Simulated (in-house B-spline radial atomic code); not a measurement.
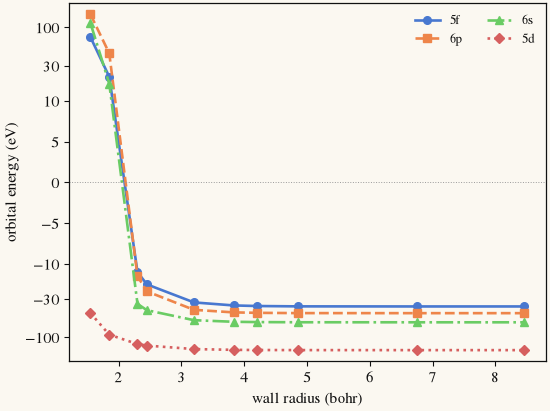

Cm³⁺ (Z = 96, 93 electrons) in the configuration [Rn] 5f7. It is put inside a hard spherical wall of varying radius. Method: non-relativistic LDA (Slater, VWN5), spherical fractional occupations, point nucleus, hard spherical wall, basis-set limit; computed with an in-house B-spline radial code. The runs are spin-unpolarised. The plot shows the outer orbital energies, on a scale that is linear within ±10 eV and logarithmic beyond.

**How do the levels move, and do any cross?**

The levels rise as the wall closes in: 5f goes from −38.0 eV at 8.46 bohr to 73.9 eV at 1.55 bohr and passes zero between 2.3 and 1.85 bohr. On compression 5f drops below 6p between 2.3 and 1.85 bohr and 5f drops below 6s between 1.85 and 1.55 bohr; in each crossing pair the level of higher l rises less. The fastest to rise is 6p (by 197.8 eV), the slowest 5d (by 103.0 eV): the wall presses hardest on the most extended orbitals.

Time and hardware: 10 timed runs behind this took 0.03 to 0.06 s of wall time each (median 0.04 s), on one thread (processor not recorded).
